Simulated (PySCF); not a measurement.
# C₄H₅ClGe: core binding energies at several levels of theory

Aim: compute the core binding energies of C₄H₅ClGe (`Cl[C]1=CC=[CH][GeH2]1`) at several levels, and see how far they spread and what each costs.

Computed with PySCF 2.14.0, with density-fitted response routines of our own, on a single molecule in the gas phase. Atoms count from 0, in the outputs and in this text.

## Step 1: The starting structure

11 atoms, charge 0, multiplicity 1; geometry from: GFN2-xTB. The atoms were then displaced at random by about 0.01 Å, so the start is not that level's minimum.

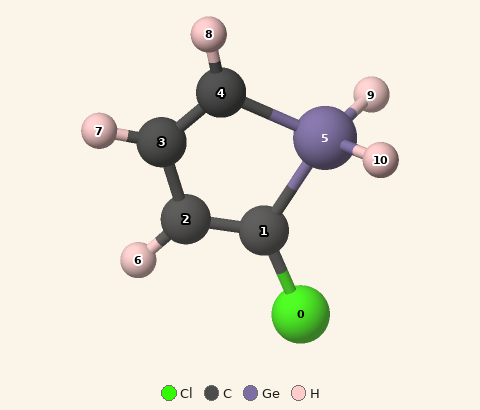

As it starts; chlorine green, carbon dark grey, germanium purple, hydrogen pink, atoms numbered.

## Step 2: Optimising the geometry at PBE0-D3(BJ)/def2-SVP

The job: settings as JSON, then the geometry in Å.

```
{"job": {"xc": "PBE0", "basis": "def2-SVP", "d3": "d3bj", "grid": 1, "shake": 0.01, "kind": "geom"}, "charge": 0, "multiplicity": 1}
Cl    -2.571760    -1.266070    -0.771640
C     -1.082050    -0.596520    -0.328760
C     -0.024100    -1.346440    -0.061760
C      1.238400    -0.617860     0.308840
C      1.163910     0.711570     0.340980
Ge    -0.631520     1.314260    -0.132430
H      0.016720    -2.424920    -0.090170
H      2.109580    -1.186280     0.536030
H      2.023170     1.317610     0.633540
H     -1.427550     1.991260     0.947100
H     -0.776680     2.077560    -1.397390
```

Command:

```
OMP_NUM_THREADS=1 python probes_run.py task.json out
```

The driver reads the jobs from task.json and runs them one after another.

Standard output:

```text
step   0  E = -2691.47349621  max force = 0.041608
step   1  E = -2691.47842514  max force = 0.009300
step   2  E = -2691.47873486  max force = 0.005073
step   3  E = -2691.47887019  max force = 0.002470
step   4  E = -2691.47886926  max force = 0.002953
step   5  E = -2691.47891718  max force = 0.000587
step   6  E = -2691.47891926  max force = 0.000060
optimisation converged
```

It took 54 s on 1 thread of Arm Neoverse V2, shared host; peak memory 0.51 GiB.

The steps of the relaxation:

```csv
step,energy from step 0 (eV),largest force component (eV/Å)
0,0.0000,2.1396
1,-0.1341,0.4782
2,-0.1426,0.2609
3,-0.1462,0.1270
4,-0.1462,0.1518
5,-0.1475,0.0302
6,-0.1476,0.0031
```

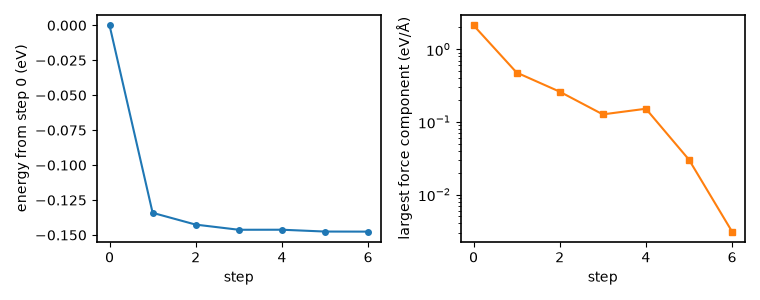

Energy and largest force along the relaxation.

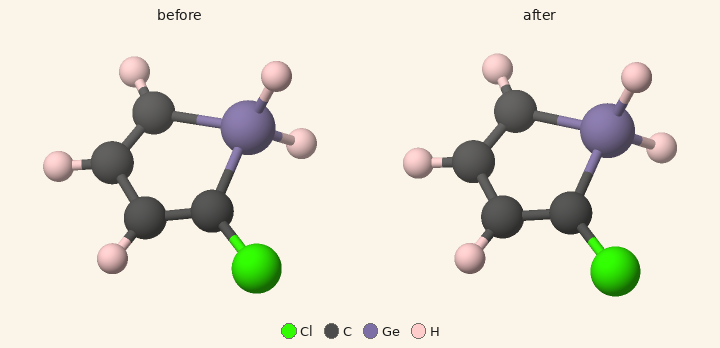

Before and after, at one scale.

Close pairs (by a distance rule), those that changed most:

| bond | before (Å) | after (Å) | change (Å) |
| --- | --- | --- | --- |
| Ge5–H10 | 1.485 | 1.536 | +0.052 |
| Ge5–H9 | 1.502 | 1.536 | +0.034 |
| C3–H7 | 1.065 | 1.096 | +0.031 |
| C2–C3 | 1.504 | 1.475 | -0.029 |
| Cl0–C1 | 1.692 | 1.718 | +0.025 |
| C1–C2 | 1.324 | 1.348 | +0.024 |
| C3–C4 | 1.332 | 1.349 | +0.018 |
| C2–H6 | 1.080 | 1.094 | +0.014 |

The next job starts from the end point, and lists it.

```
                         at the end point                value
  point group (found at 0.08 Å tolerance)                   Cs
rotational constants (GHz, main isotopes)  3.266, 1.496, 1.040
                        dipole moment (D)                 1.41
```

## Step 3: Core holes by ΔSCF: SCAN, X2C

The job: settings as JSON, then the geometry in Å.

```
{"job": {"kind": "xps"}, "charge": 0, "multiplicity": 1}
Cl    -5.073064    -3.768312    -2.083103
C     -3.565781    -3.079061    -1.632218
C     -2.455794    -3.792378    -1.357161
C     -1.254805    -3.019147    -0.988663
C     -1.330151    -1.672430    -0.948907
Ge    -3.143297    -1.176899    -1.429375
H     -2.425960    -4.885266    -1.399085
H     -0.333118    -3.564650    -0.756458
H     -0.481405    -1.039961    -0.683778
H     -3.957259    -0.501337    -0.315552
H     -3.288795    -0.392236    -2.741849
```

Level: delta-SCF UKS SCAN, pcX-2 on the ionised atom, pcseg-1 elsewhere, spin-free X2C.

Standard output:

```text
ground state, core basis on atom 0 (Cl), 168 functions
  cycle   1  E = -2710.92967337  |g| = 4.32e-01
  cycle   2  E = -2710.85425806  |g| = 6.27e-01
  cycle   3  E = -2710.96630624  |g| = 1.92e-01
  cycle   4  E = -2710.97714428  |g| = 6.65e-02
  cycle   5  E = -2710.97822535  |g| = 2.90e-02
  cycle   6  E = -2710.97843111  |g| = 5.21e-03
  cycle   7  E = -2710.97843439  |g| = 3.58e-03
  cycle   8  E = -2710.97844055  |g| = 1.42e-03
  cycle   9  E = -2710.97843977  |g| = 5.06e-04
  cycle  10  E = -2710.97844377  |g| = 1.26e-04
  E(ground) = -2711.10615219 Eh
hole in Cl 1s of atom 0
  cycle   1  E = -2605.76550588  |g| = 5.47e+00
  cycle   2  E = -2604.50732182  |g| = 2.62e+00
  cycle   3  E = -2592.80010735  |g| = 3.91e+00
  cycle   4  E = -2606.86358286  |g| = 5.20e-01
  cycle   5  E = -2606.87500778  |g| = 5.36e-01
  cycle   6  E = -2607.01342175  |g| = 6.80e-02
  cycle   7  E = -2607.01533726  |g| = 3.53e-02
  cycle   8  E = -2607.01575923  |g| = 2.54e-02
  cycle   9  E = -2607.01610107  |g| = 8.35e-03
  cycle  10  E = -2607.01613742  |g| = 2.09e-03
  cycle  11  E = -2607.01614136  |g| = 8.17e-04
  cycle  12  E = -2607.01614449  |g| = 7.26e-04
  cycle  13  E = -2607.01614474  |g| = 7.33e-04
  cycle  14  E = -2607.01614252  |g| = 6.44e-04
  cycle  15  E = -2607.01613891  |g| = 4.81e-04
  E(ion) = -2607.15213339 Eh   <S^2> = 0.7527   hole on atom = 1.000   binding energy = 2828.733 eV
hole in Cl 2p of atom 0
  cycle   1  E = -2702.90175516  |g| = 1.71e+00
  cycle   2  E = -2701.17003591  |g| = 1.90e+00
  cycle   3  E = -2701.99793991  |g| = 1.41e+00
  cycle   4  E = -2703.32115636  |g| = 2.92e-01
  cycle   5  E = -2703.31648683  |g| = 3.16e-01
  cycle   6  E = -2703.36762712  |g| = 1.08e-01
  cycle   7  E = -2703.37380651  |g| = 3.25e-02
  cycle   8  E = -2703.37431361  |g| = 1.02e-02
  cycle   9  E = -2703.37437457  |g| = 2.09e-03
  cycle  10  E = -2703.37437692  |g| = 1.32e-03
  cycle  11  E = -2703.37437979  |g| = 6.16e-04
  cycle  12  E = -2703.37437860  |g| = 4.15e-04
  E(ion) = -2703.51000603 Eh   <S^2> = 0.7518   hole on atom = 1.001   binding energy = 206.702 eV
  2p3/2 = 206.101 eV   2p1/2 = 207.756 eV
ground state, core basis on atom 1 (C), 157 functions
  cycle   1  E = -2710.79669222  |g| = 5.76e-02
  cycle   2  E = -2710.79659208  |g| = 2.45e-02
  cycle   3  E = -2710.79643042  |g| = 3.32e-02
  cycle   4  E = -2710.79675704  |g| = 7.14e-03
  cycle   5  E = -2710.79677019  |g| = 1.36e-03
  cycle   6  E = -2710.79677260  |g| = 3.64e-04
  E(ground) = -2710.93871223 Eh
hole in C 1s of atom 1
  cycle   1  E = -2699.48981068  |g| = 1.52e+00
  cycle   2  E = -2697.54258431  |g| = 2.46e+00
  cycle   3  E = -2699.90777399  |g| = 5.85e-01
  cycle   4  E = -2699.91900941  |g| = 5.22e-01
  cycle   5  E = -2700.08368906  |g| = 1.73e-01
  cycle   6  E = -2700.09991737  |g| = 4.30e-02
  cycle   7  E = -2700.10093288  |g| = 2.19e-02
  cycle   8  E = -2700.10133159  |g| = 9.76e-03
  cycle   9  E = -2700.10153807  |g| = 7.96e-03
  cycle  10  E = -2700.10177588  |g| = 8.38e-03
  cycle  11  E = -2700.10196021  |g| = 5.77e-03
  cycle  12  E = -2700.10213030  |g| = 3.55e-03
  cycle  13  E = -2700.10213753  |g| = 1.69e-03
  cycle  14  E = -2700.10214815  |g| = 8.64e-04
  cycle  15  E = -2700.10214918  |g| = 4.55e-04
  E(ion) = -2700.24012552 Eh   <S^2> = 0.9003   hole on atom = 1.000   binding energy = 291.123 eV
ground state, core basis on atom 2 (C), 157 functions
  cycle   1  E = -2710.79464956  |g| = 5.87e-02
  cycle   2  E = -2710.79433523  |g| = 3.95e-02
  cycle   3  E = -2710.79403046  |g| = 5.03e-02
  cycle   4  E = -2710.79473016  |g| = 8.92e-03
  cycle   5  E = -2710.79475451  |g| = 1.47e-03
  cycle   6  E = -2710.79475628  |g| = 5.71e-04
  cycle   7  E = -2710.79475186  |g| = 1.28e-04
  E(ground) = -2710.93682774 Eh
hole in C 1s of atom 2
  cycle   1  E = -2699.52696816  |g| = 1.52e+00
  cycle   2  E = -2698.06574328  |g| = 2.21e+00
  cycle   3  E = -2699.91933449  |g| = 5.77e-01
  cycle   4  E = -2699.97963545  |g| = 4.89e-01
  cycle   5  E = -2700.10439338  |g| = 1.57e-01
  cycle   6  E = -2700.11668191  |g| = 5.38e-02
  cycle   7  E = -2700.11878948  |g| = 1.43e-02
  cycle   8  E = -2700.11904644  |g| = 9.40e-03
  cycle   9  E = -2700.11919461  |g| = 7.77e-03
  cycle  10  E = -2700.11934421  |g| = 6.86e-03
  cycle  11  E = -2700.11950643  |g| = 4.74e-03
  cycle  12  E = -2700.11963686  |g| = 2.98e-03
  cycle  13  E = -2700.11967268  |g| = 1.91e-03
  cycle  14  E = -2700.11969651  |g| = 9.84e-04
  cycle  15  E = -2700.11969728  |g| = 7.02e-04
  cycle  16  E = -2700.11969756  |g| = 6.41e-04
  cycle  17  E = -2700.11969834  |g| = 1.62e-04
  E(ion) = -2700.26025215 Eh   <S^2> = 0.8703   hole on atom = 1.000   binding energy = 290.524 eV
ground state, core basis on atom 3 (C), 157 functions
  cycle   1  E = -2710.79419750  |g| = 5.98e-02
  cycle   2  E = -2710.79369192  |g| = 4.82e-02
  cycle   3  E = -2710.79360781  |g| = 4.93e-02
  cycle   4  E = -2710.79429668  |g| = 1.20e-02
  cycle   5  E = -2710.79433975  |g| = 9.66e-04
  cycle   6  E = -2710.79434182  |g| = 3.79e-04
  E(ground) = -2710.93651163 Eh
hole in C 1s of atom 3
  cycle   1  E = -2699.52141275  |g| = 1.51e+00
  cycle   2  E = -2696.73024835  |g| = 2.43e+00
  cycle   3  E = -2699.47995505  |g| = 9.21e-01
  cycle   4  E = -2699.93869334  |g| = 5.47e-01
  cycle   5  E = -2700.06115651  |g| = 2.90e-01
  cycle   6  E = -2700.10398572  |g| = 1.02e-01
  cycle   7  E = -2700.10986020  |g| = 2.51e-02
  cycle   8  E = -2700.11045967  |g| = 1.60e-02
  cycle   9  E = -2700.11077975  |g| = 1.08e-02
  cycle  10  E = -2700.11109261  |g| = 9.38e-03
  cycle  11  E = -2700.11149936  |g| = 7.13e-03
  cycle  12  E = -2700.11163845  |g| = 3.42e-03
  cycle  13  E = -2700.11168647  |g| = 2.34e-03
  cycle  14  E = -2700.11171551  |g| = 1.33e-03
  cycle  15  E = -2700.11171638  |g| = 7.85e-04
  cycle  16  E = -2700.11171995  |g| = 5.95e-04
  cycle  17  E = -2700.11172084  |g| = 2.35e-04
  E(ion) = -2700.25212460 Eh   <S^2> = 0.9317   hole on atom = 1.000   binding energy = 290.737 eV
ground state, core basis on atom 4 (C), 157 functions
  cycle   1  E = -2710.79469530  |g| = 6.12e-02
  cycle   2  E = -2710.79386852  |g| = 6.09e-02
  cycle   3  E = -2710.79424115  |g| = 4.71e-02
  cycle   4  E = -2710.79485770  |g| = 1.02e-02
  cycle   5  E = -2710.79488752  |g| = 2.49e-03
  cycle   6  E = -2710.79488850  |g| = 5.70e-04
  cycle   7  E = -2710.79489072  |g| = 1.69e-04
  E(ground) = -2710.93703868 Eh
hole in C 1s of atom 4
  cycle   1  E = -2699.53947679  |g| = 1.52e+00
  cycle   2  E = -2697.83586872  |g| = 2.23e+00
  cycle   3  E = -2699.91791717  |g| = 5.78e-01
  cycle   4  E = -2699.94860604  |g| = 5.31e-01
  cycle   5  E = -2700.13782120  |g| = 1.35e-01
  cycle   6  E = -2700.14565227  |g| = 5.67e-02
  cycle   7  E = -2700.14734741  |g| = 1.94e-02
  cycle   8  E = -2700.14754278  |g| = 9.25e-03
  cycle   9  E = -2700.14761683  |g| = 4.48e-03
  cycle  10  E = -2700.14766023  |g| = 3.25e-03
  cycle  11  E = -2700.14768227  |g| = 2.12e-03
  cycle  12  E = -2700.14770502  |g| = 1.29e-03
  cycle  13  E = -2700.14771109  |g| = 6.45e-04
  cycle  14  E = -2700.14771291  |g| = 2.32e-04
  E(ion) = -2700.28841669 Eh   <S^2> = 0.8110   hole on atom = 1.000   binding energy = 289.764 eV
```

It took 50 s on 1 thread of Arm Neoverse V2, shared host; peak memory 0.54 GiB.

Binding energies by hole, beside the orbital energy of the ground state; the difference holds orbital relaxation and, for a density functional, its self-interaction error:

| hole | stands for | environment | ΔSCF (eV; 2p as the shell's mean) | −ε (eV) | ⟨S²⟩ |
| --- | --- | --- | --- | --- | --- |
| Cl1s on Cl0 | Cl0 | chlorine bonded to C | 2828.73 | 2763.9 | 0.753 |
| Cl2p on Cl0 | Cl0 | chlorine bonded to C | 206.65 | 193.7 | 0.752 |
| C1s on C1 | C1 | fully substituted alkene carbon bonded to Cl | 291.12 (doubtful) | 275.3 | 0.900 |
| C1s on C2 | C2 | alkene CH | 290.52 (doubtful) | 274.3 | 0.870 |
| C1s on C3 | C3 | alkene CH | 290.74 (doubtful) | 274.4 | 0.932 |
| C1s on C4 | C4 | alkene CH | 289.76 | 273.9 | 0.811 |

Doubtful: the ion did not converge, its hole moved, or its ⟨S²⟩ is well above 0.75.

With the spin-orbit splitting: Cl0 2p3/2 206.10, 2p1/2 207.76 eV. The table gives each 2p level as the mean over the whole 2p shell (two parts 2p3/2, one part 2p1/2), which differs a little from the single hole in the log.

## Step 4: X-ray photoelectron lines: B3LYP, X2C

The job, as its differences from that of step 3:

```diff
@@ -1,2 +1,2 @@
-{"job": {"kind": "xps"}, "charge": 0, "multiplicity": 1}
+{"job": {"kind": "xps", "xc": "B3LYP"}, "charge": 0, "multiplicity": 1}
 Cl    -5.073064    -3.768312    -2.083103
```

Level: delta-SCF UKS B3LYP, pcX-2 on the ionised atom, pcseg-1 elsewhere, spin-free X2C.

Standard output:

```text
ground state, core basis on atom 0 (Cl), 168 functions
  cycle   1  E = -2711.08092921  |g| = 3.57e-01
  cycle   2  E = -2711.05093999  |g| = 4.79e-01
  cycle   3  E = -2711.11052562  |g| = 1.28e-01
  cycle   4  E = -2711.11507841  |g| = 3.37e-02
  cycle   5  E = -2711.11532986  |g| = 1.35e-02
  cycle   6  E = -2711.11537753  |g| = 2.44e-03
  cycle   7  E = -2711.11537761  |g| = 6.83e-04
  cycle   8  E = -2711.11537957  |g| = 2.02e-04
  E(ground) = -2711.11880264 Eh
hole in Cl 1s of atom 0
  cycle   1  E = -2605.99460579  |g| = 5.52e+00
  cycle   2  E = -2604.89967153  |g| = 2.58e+00
  cycle   3  E = -2595.33147279  |g| = 3.38e+00
  cycle   4  E = -2607.20982393  |g| = 2.74e-01
  cycle   5  E = -2607.19037687  |g| = 3.45e-01
  cycle   6  E = -2607.24704785  |g| = 5.04e-02
  cycle   7  E = -2607.24855703  |g| = 1.79e-02
  cycle   8  E = -2607.24869197  |g| = 8.29e-03
  cycle   9  E = -2607.24872704  |g| = 2.02e-03
  cycle  10  E = -2607.24872816  |g| = 6.16e-04
  cycle  11  E = -2607.24873062  |g| = 1.76e-04
  E(ion) = -2607.25214365 Eh   <S^2> = 0.7512   hole on atom = 1.000   binding energy = 2826.356 eV
hole in Cl 2p of atom 0
  cycle   1  E = -2703.06045835  |g| = 1.66e+00
  cycle   2  E = -2701.51023233  |g| = 1.83e+00
  cycle   3  E = -2702.53656182  |g| = 1.22e+00
  cycle   4  E = -2703.48726332  |g| = 2.54e-01
  cycle   5  E = -2703.50482827  |g| = 2.14e-01
  cycle   6  E = -2703.52639814  |g| = 7.95e-02
  cycle   7  E = -2703.52951950  |g| = 2.49e-02
  cycle   8  E = -2703.52980215  |g| = 7.79e-03
  cycle   9  E = -2703.52983711  |g| = 1.95e-03
  cycle  10  E = -2703.52983831  |g| = 6.83e-04
  cycle  11  E = -2703.52983883  |g| = 2.59e-04
  E(ion) = -2703.53326843 Eh   <S^2> = 0.7526   hole on atom = 1.001   binding energy = 206.413 eV
  2p3/2 = 205.706 eV   2p1/2 = 207.363 eV
ground state, core basis on atom 1 (C), 157 functions
  cycle   1  E = -2710.93216242  |g| = 4.42e-02
  cycle   2  E = -2710.93190263  |g| = 3.73e-02
  cycle   3  E = -2710.93205601  |g| = 2.82e-02
  cycle   4  E = -2710.93225844  |g| = 4.91e-03
  cycle   5  E = -2710.93226746  |g| = 5.22e-04
  cycle   6  E = -2710.93226532  |g| = 1.07e-04
  E(ground) = -2710.93572873 Eh
hole in C 1s of atom 1
  cycle   1  E = -2699.63216886  |g| = 1.53e+00
  cycle   2  E = -2698.04525198  |g| = 2.35e+00
  cycle   3  E = -2700.11764202  |g| = 4.65e-01
  cycle   4  E = -2700.15141596  |g| = 3.69e-01
  cycle   5  E = -2700.22729239  |g| = 1.16e-01
  cycle   6  E = -2700.23385210  |g| = 2.26e-02
  cycle   7  E = -2700.23412330  |g| = 9.98e-03
  cycle   8  E = -2700.23420043  |g| = 3.44e-03
  cycle   9  E = -2700.23422492  |g| = 2.11e-03
  cycle  10  E = -2700.23424318  |g| = 1.82e-03
  cycle  11  E = -2700.23425040  |g| = 4.97e-04
  E(ion) = -2700.23775587 Eh   <S^2> = 0.7852   hole on atom = 1.000   binding energy = 291.107 eV
ground state, core basis on atom 2 (C), 157 functions
  cycle   1  E = -2710.93057110  |g| = 4.89e-02
  cycle   2  E = -2710.92997816  |g| = 5.53e-02
  cycle   3  E = -2710.93059559  |g| = 2.48e-02
  cycle   4  E = -2710.93075126  |g| = 4.30e-03
  cycle   5  E = -2710.93076027  |g| = 1.03e-03
  cycle   6  E = -2710.93075863  |g| = 2.12e-04
  E(ground) = -2710.93410380 Eh
hole in C 1s of atom 2
  cycle   1  E = -2699.66713642  |g| = 1.52e+00
  cycle   2  E = -2698.53975007  |g| = 2.08e+00
  cycle   3  E = -2700.13686734  |g| = 4.50e-01
  cycle   4  E = -2700.18454689  |g| = 3.44e-01
  cycle   5  E = -2700.24552871  |g| = 9.26e-02
  cycle   6  E = -2700.24949516  |g| = 2.45e-02
  cycle   7  E = -2700.24989105  |g| = 6.43e-03
  cycle   8  E = -2700.24992869  |g| = 3.21e-03
  cycle   9  E = -2700.24994733  |g| = 1.96e-03
  cycle  10  E = -2700.24995706  |g| = 1.55e-03
  cycle  11  E = -2700.24996134  |g| = 4.76e-04
  E(ion) = -2700.25339397 Eh   <S^2> = 0.7755   hole on atom = 1.000   binding energy = 290.637 eV
ground state, core basis on atom 3 (C), 157 functions
  cycle   1  E = -2710.93043553  |g| = 4.36e-02
  cycle   2  E = -2710.93037034  |g| = 2.29e-02
  cycle   3  E = -2710.93039378  |g| = 2.01e-02
  cycle   4  E = -2710.93049149  |g| = 5.25e-03
  cycle   5  E = -2710.93049515  |g| = 2.30e-04
  E(ground) = -2710.93401869 Eh
hole in C 1s of atom 3
  cycle   1  E = -2699.66309715  |g| = 1.52e+00
  cycle   2  E = -2698.06954277  |g| = 2.17e+00
  cycle   3  E = -2699.98464973  |g| = 6.12e-01
  cycle   4  E = -2700.10620530  |g| = 4.82e-01
  cycle   5  E = -2700.22948395  |g| = 1.45e-01
  cycle   6  E = -2700.23912035  |g| = 5.87e-02
  cycle   7  E = -2700.24112840  |g| = 1.31e-02
  cycle   8  E = -2700.24128760  |g| = 6.39e-03
  cycle   9  E = -2700.24135963  |g| = 4.29e-03
  cycle  10  E = -2700.24143196  |g| = 2.95e-03
  cycle  11  E = -2700.24148128  |g| = 1.52e-03
  cycle  12  E = -2700.24148800  |g| = 5.61e-04
  cycle  13  E = -2700.24148761  |g| = 2.35e-04
  E(ion) = -2700.24504150 Eh   <S^2> = 0.7881   hole on atom = 1.000   binding energy = 290.862 eV
ground state, core basis on atom 4 (C), 157 functions
  cycle   1  E = -2710.93075808  |g| = 4.47e-02
  cycle   2  E = -2710.93046157  |g| = 3.90e-02
  cycle   3  E = -2710.93066403  |g| = 2.71e-02
  cycle   4  E = -2710.93085953  |g| = 2.90e-03
  cycle   5  E = -2710.93086160  |g| = 5.14e-04
  cycle   6  E = -2710.93086005  |g| = 2.13e-04
  E(ground) = -2710.93450728 Eh
hole in C 1s of atom 4
  cycle   1  E = -2699.68033472  |g| = 1.52e+00
  cycle   2  E = -2698.34897444  |g| = 2.13e+00
  cycle   3  E = -2700.14259361  |g| = 4.63e-01
  cycle   4  E = -2700.18304490  |g| = 3.90e-01
  cycle   5  E = -2700.27412348  |g| = 1.03e-01
  cycle   6  E = -2700.27894530  |g| = 3.05e-02
  cycle   7  E = -2700.27939413  |g| = 1.09e-02
  cycle   8  E = -2700.27945658  |g| = 3.93e-03
  cycle   9  E = -2700.27947123  |g| = 1.55e-03
  cycle  10  E = -2700.27947866  |g| = 1.26e-03
  cycle  11  E = -2700.27948231  |g| = 3.93e-04
  E(ion) = -2700.28303627 Eh   <S^2> = 0.7740   hole on atom = 1.000   binding energy = 289.841 eV
```

Run time: 69 s. Hardware: 1 thread of Arm Neoverse V2, shared host; peak memory 0.65 GiB.

Binding energies by hole, beside the orbital energy of the ground state; the difference holds orbital relaxation and, for a density functional, its self-interaction error:

```
       hole  stands for                                   environment  ΔSCF (eV; 2p as the shell's mean)  −ε (eV)   ⟨S²⟩
Cl1s on Cl0         Cl0                          chlorine bonded to C                            2826.36   2772.4  0.751
Cl2p on Cl0         Cl0                          chlorine bonded to C                             206.26    196.5  0.753
  C1s on C1          C1  fully substituted alkene carbon bonded to Cl                             291.11    278.6  0.785
  C1s on C2          C2                                     alkene CH                             290.64    277.6  0.775
  C1s on C3          C3                                     alkene CH                             290.86    277.7  0.788
  C1s on C4          C4                                     alkene CH                             289.84    277.2  0.774
```

With the spin-orbit splitting: Cl0 2p3/2 205.71, 2p1/2 207.36 eV. The table gives each 2p level as the mean over the whole 2p shell (two parts 2p3/2, one part 2p1/2), which differs a little from the single hole in the log.

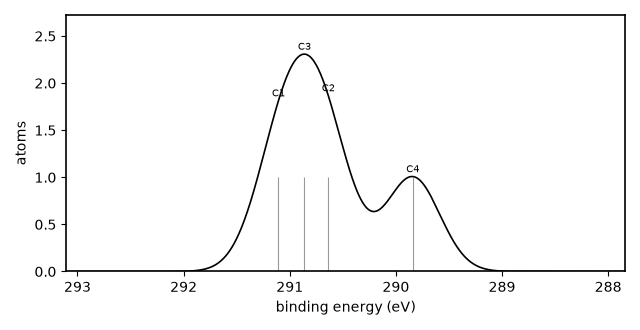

The C1s photoelectron lines, weighted by the number of atoms. Lines are broadened to a width of 0.60 eV (Gaussian).

[end of part 1 of 4]
